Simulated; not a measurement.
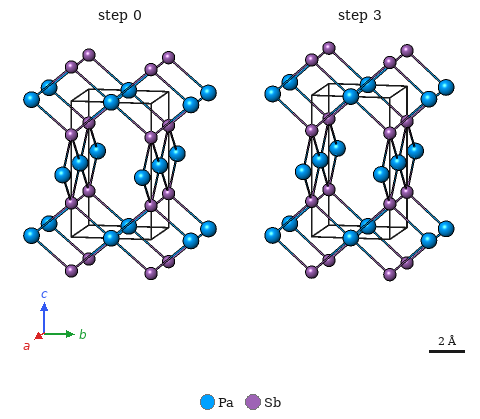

The structure of crystalline PaSb (built on the PtS type) (coarse preliminary run) before (left) and after (right) a relaxation, at one scale.

The picture is a ball-and-stick view of the cell of the calculation, seen slightly off an axis.

Case: volume 43.686 Å^3/atom.

These are results of DFT LDA, scalar-relativistic, plane waves, PAW, not measurements. Settings: plane-wave cutoff 420 eV; k-point mesh 4 × 4 × 4; occupations gaussian; smearing width 0.05 eV; collinear spin; cell relaxed at fixed volume; force threshold 0.04 eV/Å; at most 40 steps.

### What changed between the two?

The atoms keep their places relative to the cell (all moves are under 0.005 Å). The drawn cell changes at constant volume: a = b 4.698 → 4.606 Å (−2.0 %), c 7.919 → 8.238 Å (+4.0 %). Among the contacts that change: Pa–Sb 3.072 → 3.089 Å. Bond angles that change, for instance: Sb–Pa–Sb 99.7° → 96.4°, Pa–Sb–Pa 99.7° → 96.4°, Sb–Pa–Sb 80.3° → 83.6°. The space group stays P4_2/mmc (No. 131). The energy falls by 24.1 meV per cell of the calculation in 2 accepted moves (3 points after the start). All forces vanish by symmetry, so only the cell relaxes. The pressure goes from −5.11 to −5.68 GPa. The SCF was repeated once at an unchanged geometry on a basis and grid sized afresh for the cell, which shifted the energy by less than 0.05 meV per cell of the calculation at most.

Time and hardware: the LDA fixed-volume relaxation behind this (4 atoms in its input) took 42 s on 4 threads of Arm Neoverse N1, with a peak memory of 0.72 GiB. Command: `dft run input.yaml --threads 4 --pin off --max-ram 4096MiB --backend cpu --events-out ev --progress --plain --runs-dir out`. The host was shared, and the program was a development build.
